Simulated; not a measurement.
# Phonons of AlInAs₂, coloured by their Grüneisen parameters

AlInAs₂, trigonal, space group P3̄m1 (No. 164), with a = 3.839 Å and c = 6.418 Å. Phonons computed with PBEsol from force constants that density-functional perturbation theory gave on 3 × 3 × 2 wavevectors (a plane-wave cutoff of 420 eV and 12 × 12 × 6 k-points).

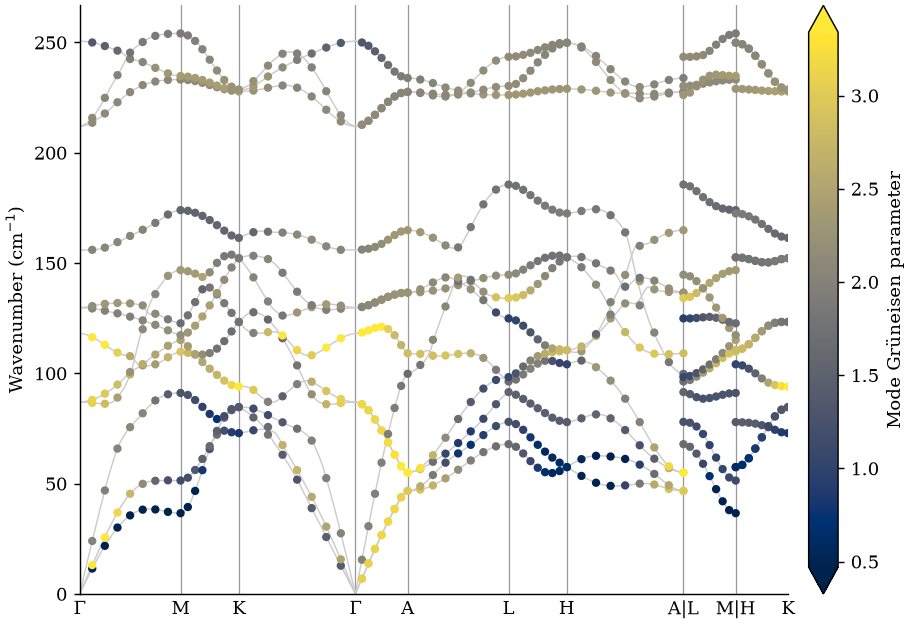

The Grüneisen parameter of a mode, −d ln ω / d ln V, tells how its frequency responds to a change of volume; here it comes from phonons at 98.5 and 101.5 % of the volume. Apart from Γ itself it runs on this path from −1.19 (at M, 36.6 cm⁻¹) to 4.05 (between Γ and A, about 13 % of the way from Γ, 118 cm⁻¹).

The structure was drawn up for calculations; no measured crystal of this kind stands behind it.

Run time: 16 min on 4 threads of Arm Neoverse V1, shared host (DFPT phonons, PBEsol, AlInAs2, 4 atoms, k-mesh 12×12×6, cutoff 420 eV, q-mesh 3×3×2).
